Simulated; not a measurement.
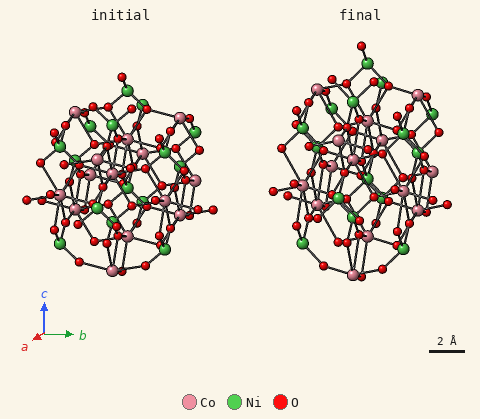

The structure of solid CoNiO4 (built on the zircon type) (coarse preliminary run) before (left) and after (right) a relaxation, at one scale.

A ball-and-stick model of the atoms within 5.8 Å of the atom that moves most (axes of the conventional cell (2 times the calculation's cell)), seen slightly off an axis. Lengths and directions refer to the drawn axes.

Case: zircon type (I4_1/amd, No. 141).

The calculation used DFT PBE, scalar-relativistic, plane waves, PAW. Settings: plane-wave cutoff 420 eV; k-point mesh 4 × 4 × 4; occupations gaussian; smearing width 0.1 eV; collinear spin; cell and atoms relaxed; force threshold 0.04 eV/Å; at most 70 steps.

Q: What changed between the two?

A: After 10 accepted moves (13 points after the start) the energy has fallen by 6.193 eV per cell of the calculation. The largest force component goes from 5.9 to 0.0051 eV/Å. The pressure goes from 48.63 to 0.07 GPa. The SCF was repeated 3 times at an unchanged geometry on a basis and grid sized afresh for the cell, which shifted the energy by 0.196 eV per cell of the calculation at most. The largest moves relative to the cell, 0.15 Å, are those of O atoms. Co and Ni stay in place. The volume changes by +9.3 %, with a = b 6.307 → 6.050 Å (−4.1 %), c 5.712 → 6.784 Å (+18.8 %). Near-neighbour distances that change, for instance: Co–O 2.171 → 2.476 Å, Ni–O 1.548 → 1.782 Å, Co–O 2.032 → 1.819 Å. Bond angles that change, for instance: O–Ni–O 97.4° → 90.0°, O–Co–O 156.9° → 152.3°, O–Ni–O 115.8° → 120.0°. The space group stays I4_1/amd (No. 141).

Timing: the PBE cell relaxation behind this (12 atoms in its input) needed 1.9 min of wall time on one thread of AMD EPYC 9R45 (Zen 5), with a peak memory of 0.63 GiB. Launch command: `dft run input.yaml --threads 1 --pin off --max-ram 2560MiB --backend cpu --events-out ev --progress --plain --runs-dir out`. The host was shared with other jobs. The program was a development build.
